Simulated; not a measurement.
**GdRh$_{5}$: geometry relaxation (part 1 of 3)**

The run: geometry relaxation of GdRh$_{5}$ (P6/mmm, 6 atoms in the cell). Method and program: DFT PBEsol, scalar-relativistic, plane waves, PAW, spin-polarised.

The structure was built on a prototype by a generator; it need not be a known phase. Figures and captions count atoms from 1; the log counts them from 0 in places.

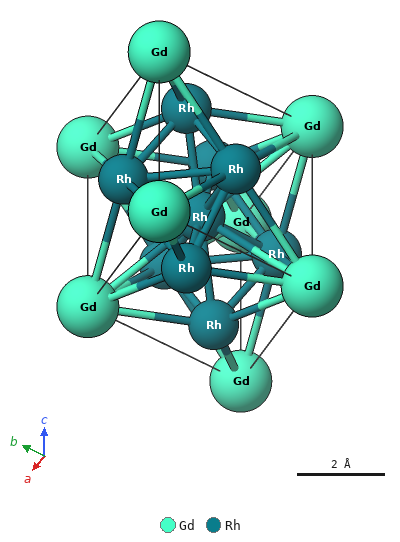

Fig. 1: The structure as given in the input (ball-and-stick view of the cell of the calculation, seen at an oblique angle). An atom can appear more than once, as a periodic image.

**Input file**
```yaml
crystal:
  lattice:
    - [5.31433772, 0.0, 0.0]
    - [-2.65716886, 4.60235147, 0.0]
    - [0.0, 0.0, 4.11283528]
  atoms:
    - { symbol: Gd, position: [0.0, 0.0, 0.0], spin: 7.64 }
    - { symbol: Rh, position: [0.3333333333, 0.6666666667, 0.0] }
    - { symbol: Rh, position: [0.6666666667, 0.3333333333, 0.0] }
    - { symbol: Rh, position: [0.5, 0.0, 0.5] }
    - { symbol: Rh, position: [0.5, 0.5, 0.5] }
    - { symbol: Rh, position: [0.0, 0.5, 0.5] }
basis:
  ecutwfc: 420
kpoints:
  mp_grid: { grid: [9, 9, 8] }
hamiltonian:
  xc: pbesol
scf:
  occupations: { method: gaussian, width: 0.05 }
  lower_state_search: "off"
output:
  forces: true
  stress: true
  eigenvalues: true
  populations: true
  hubbard: { sites: [{ species: Gd, l: f }] }
magnetization:
  spin_polarized: true
relax:
  adjacent_minimum: "off"
  f_tol: 0.005
  max_steps: 80
  cell: { stress_tol: 0.05 }
```

Run as:
```bash
dft run input.yaml --threads 8 --pin off --max-ram 14336MiB --backend cpu --events-out ev --progress --plain --runs-dir out
```

**What the program printed**
```
Gd: projections on atomic orbitals take those of the free atom [Kr 4d10] 4f7 5s2 5p6 5d1 6s2, of charge +0.00 (hamiltonian.pseudopotentials.projection_atoms); the dataset's partial waves leave at most 2.5e-4 of an orbital's norm unspanned inside its sphere
Engine: dft, aarch64-unknown-linux-gnu
Pseudopotentials: kind: paw
Pseudopotential: Gd, paw, valence charge 18, recommended cutoff 420 eV (normal), Gd.paw
Pseudopotential: Rh, paw, valence charge 17, recommended cutoff 420 eV (normal), Rh.paw
Functional definition: PBEsol
  exchange = pbesol_x
  correlation = pbesol_c
Crystal: 6 atoms, lattice volume = 100.594 Å³
Basis set: ecut = 420 eV, 1963 PW (Γ), exchange–correlation on 72×72×60 points (8 copies of the dense FFT grid, shifted against one another)
Bands: 67, of which v1, the nominal top of the filled ones, is band 52 counted from 1 (51 counted from 0)
Symmetry: 24 space group operations
Space group: P6/mmm (ITA 191), of the structure as read, at distance tolerance 4.7e-5 Å
Magnetic group: BNS 191.233 (UNI 1463), of the structure as read, at distance tolerance 4.7e-5 Å
k-points: 60 of 648
Non-local potential: Gd, projectors of the file, l = 0: 3, l = 1: 2, l = 2: 2, l = 3: 3
Non-local potential: Rh, projectors of the file, l = 0: 3, l = 1: 2, l = 2: 2, l = 3: 1
PAW form: soft (Blöchl's): semilocal exchange-correlation on the pseudo side does not see the compensation charge
PAW frozen core: Gd, regenerated for the run's functional, and the local potential with it (the file was generated under x = pbe(κ = 0.804, μ = 0.2195149727645171), c = pbe(β = 0.06672455060314922))
PAW frozen core: Rh, regenerated for the run's functional, and the local potential with it (the file was generated under x = pbe(κ = 0.804, μ = 0.2195149727645171), c = pbe(β = 0.06672455060314922))
PAW one-centre angular grid: Gd, 590 points (default); XC on 64 Gauss nodes
PAW one-centre angular grid: Rh, 590 points (default); XC on 64 Gauss nodes
Initial density: superposition of atomic densities (chi_scale 0.1, normalization cell, long waves kept (reshape's long-wave potential 0.00 eV rms))
Starting moments: Σ|m| = 7.64 μB on 1 of 6 sites
Initial wavefunctions: pseudopotential atomic-orbital guess
Functional: x = pbesol(κ = 0.804, μ = 0.12345679012345678), c = pbesol(β = 0.046)
SCF iter   1: F=—  HF=-40955.996198 eV  |F-HF|=—  |Δ(HF+E_count)|=         —  Δρ=5.09e-1 (↑2.10e-1 ↓5.09e-1)  dr2=7.64e2  dr2_m=3.06e1  M=0.683 μB ∫|m|=1.616 μB  β_m=0.02  ethr=3.10e-3  ⟨swp⟩=5.9  Hψ=25856  notcnv=0  defer=20
Mixer restart at iter 1: flushing history
preconditioner: auto → Kerker (q_TF=auto, 2.739 Å⁻¹)  [metal: Δε(μ)=0.004 eV  Ē_g=7.959 eV  σ=0.050 eV  W_gap=0.05  n_scr=32 (ndim 8)  ℏωp=28.9 eV  f_vac=0.000  D(μ)=7.07/eV (n_scr^D=70)]
spin=Collinear: Kerker preconditioning applied to the charge; magnetization (m = ρ↑ − ρ↓) channel mixes plain (no charge-response kernel on spin).
SCF iter   2: F=—  HF=-40941.401886 eV  |F-HF|=—  |Δ(HF+E_count)|=    1.46e1  Δρ=4.80e-1 (↑1.96e-1 ↓4.80e-1)  dr2=6.74e2  dr2_m=2.78e1  M=0.693 μB ∫|m|=1.512 μB  β_m=0.03  ethr=3.10e-3  ⟨swp⟩=2.0  Hψ=12641  notcnv=0  defer=1003
Mixer restart at iter 2: flushing history
SCF iter   3: F=—  HF=-40929.609021 eV  |F-HF|=—  |Δ(HF+E_count)|=    1.18e1  Δρ=2.44e-1 (↑1.66e-1 ↓2.44e-1)  dr2=2.77e2  dr2_m=4.50e0  M=3.085 μB ∫|m|=3.872 μB  β_m=0.05  ethr=3.10e-3  ⟨swp⟩=2.4  Hψ=12000  notcnv=0  defer=996
Mixer restart at iter 3: flushing history
SCF iter   4: F=—  HF=-40927.271887 eV  |F-HF|=—  |Δ(HF+E_count)|=    2.34e0  Δρ=1.81e-1 (↑1.26e-1 ↓1.81e-1)  dr2=2.95e1  dr2_m=1.69e1  M=7.142 μB ∫|m|=7.851 μB  β_m=0.13  ethr=3.10e-3  ⟨swp⟩=2.7  Hψ=11825  notcnv=0  defer=705
Mixer restart at iter 4: flushing history
SCF iter   5: F=—  HF=-40926.188494 eV  |F-HF|=—  |Δ(HF+E_count)|=    1.08e0  Δρ=1.61e-1 (↑1.14e-1 ↓1.61e-1)  dr2=2.61e1  dr2_m=1.32e1  M=7.071 μB ∫|m|=7.771 μB  β_m=0.21  ethr=3.10e-3  ⟨swp⟩=2.1  Hψ=10152  notcnv=0  defer=658
Mixer restart at iter 5: flushing history
SCF iter   6: F=—  HF=-40924.621350 eV  |F-HF|=—  |Δ(HF+E_count)|=    1.57e0  Δρ=1.32e-1 (↑9.53e-2 ↓1.32e-1)  dr2=2.12e1  dr2_m=8.51e0  M=6.944 μB ∫|m|=7.654 μB  β_m=0.37  ethr=3.10e-3  ⟨swp⟩=2.1  Hψ=9480  notcnv=0  defer=658
Mixer restart at iter 6: flushing history
SCF iter   7: F=—  HF=-40922.490836 eV  |F-HF|=—  |Δ(HF+E_count)|=    2.13e0  Δρ=8.94e-2 (↑6.80e-2 ↓8.94e-2)  dr2=1.45e1  dr2_m=3.46e0  M=6.758 μB ∫|m|=7.470 μB  β_m=0.79  ethr=3.10e-3  ⟨swp⟩=2.2  Hψ=12320  notcnv=0  defer=661
Mixer restart at iter 7: flushing history
SCF iter   8: F=—  HF=-40920.272551 eV  |F-HF|=—  |Δ(HF+E_count)|=    2.22e0  Δρ=4.00e-2 (↑3.09e-2 ↓4.00e-2)  dr2=5.05e0  dr2_m=3.25e-1  M=6.633 μB ∫|m|=7.333 μB  β_m=0.30  ethr=3.10e-3  ⟨swp⟩=2.4  Hψ=13636  notcnv=0  defer=716
Mixer restart at iter 8: flushing history
spin-set hold released at iteration 8 (site moments contracting): the magnetisation degrees of freedom join the quasi-Newton model from the next iteration; the mixer history was flushed
SCF iter   9: F=—  HF=-40921.332161 eV  |F-HF|=—  |Δ(HF+E_count)|=    1.06e0  Δρ=3.16e-2 (↑1.82e-2 ↓3.16e-2)  dr2=1.09e0  dr2_m=3.23e-1  M=6.746 μB ∫|m|=7.378 μB  β_m=0.65  ethr=3.10e-3  ⟨swp⟩=2.1  Hψ=12208  notcnv=0  defer=742
SCF iter  10: F=—  HF=-40923.209152 eV  |F-HF|=—  |Δ(HF+E_count)|=    1.88e0  Δρ=1.91e-2 (↑8.37e-3 ↓1.91e-2)  dr2=9.48e-1  dr2_m=5.65e-2  M=6.592 μB ∫|m|=7.206 μB  β_m=0.60  ethr=1.06e-3  ⟨swp⟩=3.2  Hψ=13494  notcnv=0  defer=743
SCF iter  11: F=—  HF=-40923.134675 eV  |F-HF|=—  |Δ(HF+E_count)|=   7.45e-2  Δρ=9.42e-3 (↑6.97e-3 ↓9.42e-3)  dr2=2.93e-1  dr2_m=2.39e-3  M=6.800 μB ∫|m|=7.398 μB  β_m=0.49  ethr=9.21e-4  ⟨swp⟩=3.3  Hψ=15353  notcnv=0  defer=702
SCF iter  12: F=—  HF=-40923.049780 eV  |F-HF|=—  |Δ(HF+E_count)|=   8.49e-2  Δρ=5.57e-3 (↑2.60e-3 ↓5.57e-3)  dr2=7.42e-2  dr2_m=2.47e-3  M=6.783 μB ∫|m|=7.384 μB  β_m=0.74  ethr=2.84e-4  ⟨swp⟩=2.7  Hψ=13341  notcnv=0  defer=690
SCF iter  13: F=—  HF=-40923.029565 eV  |F-HF|=—  |Δ(HF+E_count)|=   2.02e-2  Δρ=1.66e-3 (↑6.52e-4 ↓1.66e-3)  dr2=1.52e-3  dr2_m=9.81e-4  M=6.746 μB ∫|m|=7.357 μB  β_m=0.72  ethr=7.20e-5  ⟨swp⟩=2.5  Hψ=12668  notcnv=0  defer=687
SCF iter  14: F=—  HF=-40923.030590 eV  |F-HF|=—  |Δ(HF+E_count)|=   1.03e-3  Δρ=9.09e-4 (↑3.25e-4 ↓9.09e-4)  dr2=9.12e-4  dr2_m=2.27e-4  M=6.743 μB ∫|m|=7.357 μB  β_m=0.86  ethr=1.48e-6  ⟨swp⟩=2.0  Hψ=11971  notcnv=0  defer=680
SCF iter  15: F=—  HF=-40923.030883 eV  |F-HF|=—  |Δ(HF+E_count)|=   2.93e-4  Δρ=7.04e-4 (↑4.59e-4 ↓7.04e-4)  dr2=1.52e-3  dr2_m=7.05e-5  M=6.740 μB ∫|m|=7.356 μB  β_m=0.70  ethr=8.85e-7  ⟨swp⟩=2.0  Hψ=11141  notcnv=0  defer=680
SCF iter  16: F=—  HF=-40923.030743 eV  |F-HF|=—  |Δ(HF+E_count)|=   1.40e-4  Δρ=1.07e-4 (↑6.87e-5 ↓1.07e-4)  dr2=3.44e-5  dr2_m=1.05e-6  M=6.740 μB ∫|m|=7.358 μB  β_m=0.84  ethr=8.85e-7  ⟨swp⟩=2.0  Hψ=9921  notcnv=0  defer=680
SCF iter  17: F=—  HF=-40923.030738 eV  |F-HF|=—  |Δ(HF+E_count)|=   4.90e-6  Δρ=3.99e-5 (↑2.38e-5 ↓3.99e-5)  dr2=3.84e-6  dr2_m=3.82e-7  M=6.739 μB ∫|m|=7.360 μB  β_m=0.92  ethr=3.34e-8  ⟨swp⟩=2.1  Hψ=9838  notcnv=0  defer=680
SCF iter  18: F=—  HF=-40923.030738 eV  |F-HF|=—  |Δ(HF+E_count)|=   5.59e-7  Δρ=1.13e-5 (↑6.59e-6 ↓1.13e-5)  dr2=1.94e-7  dr2_m=5.65e-8  M=6.738 μB ∫|m|=7.360 μB  β_m=0.96  ethr=3.73e-9  ⟨swp⟩=2.0  Hψ=10708  notcnv=0  defer=680
SCF iter  19: F=-40923.030738 eV  HF=-40923.030738 eV  |F-HF|=1.89e-8  |Δ(HF+E_count)|=   9.01e-9  Δρ=6.22e-6 (↑6.22e-6 ↓3.74e-6)  dr2=4.19e-8  dr2_m=1.65e-8  M=6.738 μB ∫|m|=7.361 μB  ethr=9.71e-11  ⟨swp⟩=11.6  Hψ=34104  notcnv=0
SCF 1 converged in 19 iterations: F = -40923.030738 eV  dr2 = 4.19e-8
  greatest PAW one-centre occupation: 1.000 electrons in one spin orbital (limit 2), on the Rh atom at site 5 (counted from 0), in its partial waves of l = 0
relax step   1: F+E_penalty+E_count = -40923.03073760 eV  Δ(F+E_penalty+E_count) = +0.000e0 eV  max|allowed force component| = 2.313e-17 eV/Å  Δτ_max = 0.0000 Å  P = -2.055 GPa  Ω = 100.594 Å³  (19 SCF iters, dr2 threshold 1.00e-7 eV, accepted)
Crystal: 6 atoms, lattice volume = 96.160 Å³
Basis set: ecut = 420 eV, 1905 PW (Γ), exchange–correlation on 72×72×60 points (8 copies of the dense FFT grid, shifted against one another)
Initial density: handed on by an earlier stage of this run
Starting moments: Σ|m| = 7.64 μB on 1 of 6 sites; this step starts from the density that it was given
Initial wavefunctions: those handed on with the density
iter 1 solved again at ethr=4.65e-4 eV; its pass at ethr=3.10e-3 eV (dr2=4.79e-1 eV) is discarded
SCF iter   1: F=—  HF=-40923.219983 eV  |F-HF|=—  |Δ(HF+E_count)|=         —  Δρ=1.28e-2 (↑1.20e-2 ↓1.28e-2)  dr2=4.77e-1  dr2_m=6.51e-2  M=6.819 μB ∫|m|=7.290 μB  β_m=0.30  ethr=4.65e-4  ⟨swp⟩=2.1  Hψ=45194  notcnv=0
preconditioner: auto → Kerker (q_TF=auto, 2.760 Å⁻¹)  [metal: Δε(μ)=0.006 eV  Ē_g=7.747 eV  σ=0.050 eV  W_gap=0.07  n_scr=26 (ndim 8)  ℏωp=29.6 eV  f_vac=0.002  D(μ)=9.10/eV (n_scr^D=130)]
spin=Collinear: Kerker preconditioning applied to the charge; magnetization (m = ρ↑ − ρ↓) channel mixes plain (no charge-response kernel on spin).
SCF iter   2: F=—  HF=-40923.187506 eV  |F-HF|=—  |Δ(HF+E_count)|=   3.25e-2  Δρ=8.60e-3 (↑7.04e-3 ↓8.60e-3)  dr2=9.81e-2  dr2_m=3.60e-2  M=6.857 μB ∫|m|=7.281 μB  β_m=0.42  ethr=4.63e-4  ⟨swp⟩=2.3  Hψ=11235  notcnv=0
SCF iter   3: F=—  HF=-40923.187766 eV  |F-HF|=—  |Δ(HF+E_count)|=   2.59e-4  Δρ=4.21e-3 (↑4.12e-3 ↓4.21e-3)  dr2=5.02e-2  dr2_m=9.51e-3  M=6.873 μB ∫|m|=7.254 μB  β_m=0.43  ethr=9.52e-5  ⟨swp⟩=2.5  Hψ=15497  notcnv=0  defer=236
SCF iter   4: F=—  HF=-40923.187670 eV  |F-HF|=—  |Δ(HF+E_count)|=   9.58e-5  Δρ=1.78e-3 (↑1.78e-3 ↓1.76e-3)  dr2=3.93e-3  dr2_m=1.76e-3  M=6.899 μB ∫|m|=7.229 μB  β_m=0.60  ethr=4.87e-5  ⟨swp⟩=1.3  Hψ=8155  notcnv=0  defer=236
SCF iter   5: F=—  HF=-40923.188353 eV  |F-HF|=—  |Δ(HF+E_count)|=   6.83e-4  Δρ=8.36e-4 (↑7.13e-4 ↓8.36e-4)  dr2=1.63e-3  dr2_m=1.40e-4  M=6.927 μB ∫|m|=7.211 μB  β_m=0.52  ethr=3.82e-6  ⟨swp⟩=2.2  Hψ=14034  notcnv=0  defer=236
SCF iter   6: F=—  HF=-40923.187889 eV  |F-HF|=—  |Δ(HF+E_count)|=   4.64e-4  Δρ=3.91e-4 (↑3.07e-4 ↓3.91e-4)  dr2=1.40e-4  dr2_m=7.73e-5  M=6.932 μB ∫|m|=7.200 μB  β_m=0.75  ethr=1.58e-6  ⟨swp⟩=2.1  Hψ=12025  notcnv=0  defer=236
SCF iter   7: F=—  HF=-40923.187922 eV  |F-HF|=—  |Δ(HF+E_count)|=   3.31e-5  Δρ=1.66e-4 (↑1.66e-4 ↓1.48e-4)  dr2=9.98e-6  dr2_m=1.96e-5  M=6.949 μB ∫|m|=7.191 μB  β_m=0.87  ethr=1.36e-7  ⟨swp⟩=2.2  Hψ=13386  notcnv=0  defer=238
SCF iter   8: F=—  HF=-40923.187931 eV  |F-HF|=—  |Δ(HF+E_count)|=   9.01e-6  Δρ=8.51e-5 (↑6.21e-5 ↓8.51e-5)  dr2=2.02e-6  dr2_m=4.48e-6  M=6.959 μB ∫|m|=7.188 μB  β_m=0.94  ethr=9.69e-9  ⟨swp⟩=2.3  Hψ=13964  notcnv=0  defer=238
SCF iter   9: F=—  HF=-40923.187934 eV  |F-HF|=—  |Δ(HF+E_count)|=   3.36e-6  Δρ=2.68e-5 (↑2.68e-5 ↓1.87e-5)  dr2=1.21e-6  dr2_m=2.78e-7  M=6.966 μB ∫|m|=7.186 μB  β_m=0.97  ethr=5.83e-10  ⟨swp⟩=9.2  Hψ=41427  notcnv=0
iter 10 did not close the SCF: its close was put off until two iterations running show no level that it waits for move by more than its bar (scf_convergence_deferred on its scf_iter line)
SCF iter  10: F=-40923.187935 eV  HF=-40923.187935 eV  |F-HF|=5.67e-9  |Δ(HF+E_count)|=   8.98e-8  Δρ=4.85e-6 (↑4.85e-6 ↓4.81e-6)  dr2=3.55e-8  dr2_m=7.46e-9  M=6.968 μB ∫|m|=7.186 μB  β_m=0.98  ethr=5.83e-10  ⟨swp⟩=3.2  Hψ=29315  notcnv=0
SCF iter  11: F=-40923.187935 eV  HF=-40923.187935 eV  |F-HF|=1.36e-8  |Δ(HF+E_count)|=   1.12e-8  Δρ=2.23e-6 (↑2.23e-6 ↓2.16e-6)  dr2=1.82e-8  dr2_m=7.80e-10  M=6.968 μB ∫|m|=7.186 μB  ethr=3.45e-11  ⟨swp⟩=2.0  Hψ=24198  notcnv=0
SCF 2 converged in 11 iterations: F = -40923.187935 eV  dr2 = 1.82e-8
  greatest PAW one-centre occupation: 1.000 electrons in one spin orbital (limit 2), on the Rh atom at site 3 (counted from 0), in its partial waves of l = 0
relax step   2: F+E_penalty+E_count = -40923.18793456 eV  Δ(F+E_penalty+E_count) = -1.572e-1 eV  max|allowed force component| = 2.313e-18 eV/Å  Δτ_max = 0.0000 Å  P = +4.892 GPa  Ω = 96.160 Å³  energy of the carried Pulay correction = +1.746e-3 eV  (11 SCF iters, dr2 threshold 6.00e-7 eV, accepted)
Crystal: 6 atoms, lattice volume = 99.363 Å³
Basis set: ecut = 420 eV, 1929 PW (Γ), exchange–correlation on 72×72×60 points (8 copies of the dense FFT grid, shifted against one another)
iter 1 solved again at ethr=1.25e-4 eV; its pass at ethr=3.10e-3 eV (dr2=1.28e-1 eV) is discarded
```

The PBEsol cell relaxation behind this (6 atoms in its input) took 59 s on 8 threads of Arm Neoverse V1, with a peak memory of 1 GiB. The host was shared, and the program was a development build.
